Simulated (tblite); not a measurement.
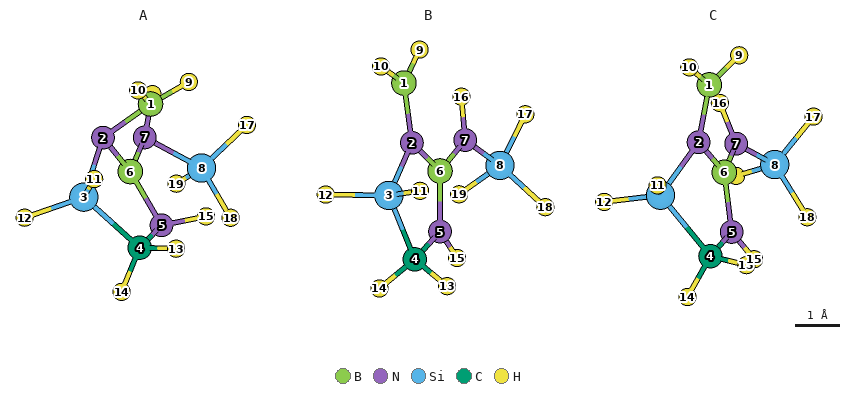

3 geometries from one relaxation of CH11B2N3Si2, in shuffled order. A ball-and-stick model, seen from a free direction.

Computed with tblite 0.8.0, GFN2-xTB geometry optimisation, gas phase. 

Order the frames from highest to lowest energy.

Answer. A, C, B. They are steps 0, 34, 148, at +2.668 eV, +0.192 eV relative to the last. The energy falls by 2.668 eV in 148 geometry steps. The atom that moves furthest after the best rigid fit is H9 (1.54 Å). By element the largest moves are H 1.54 Å, N 0.96 Å, B 0.91 Å, Si 0.59 Å, C 0.37 Å. Near-neighbour distances that change, for instance: B1–N2 1.530 → 1.400 Å, B6–N7 1.539 → 1.418 Å, N5–B6 1.492 → 1.398 Å, Si3–C4 1.838 → 1.912 Å. Bond angles that change, for instance: B1–N2–Si3 106.0° → 124.1°, B1–N2–B6 109.2° → 126.0°, B6–N7–Si8 114.2° → 130.0°. The run took 1 s on 1 thread of Intel(R) Xeon(R) 6975P-C, with other jobs on the host.
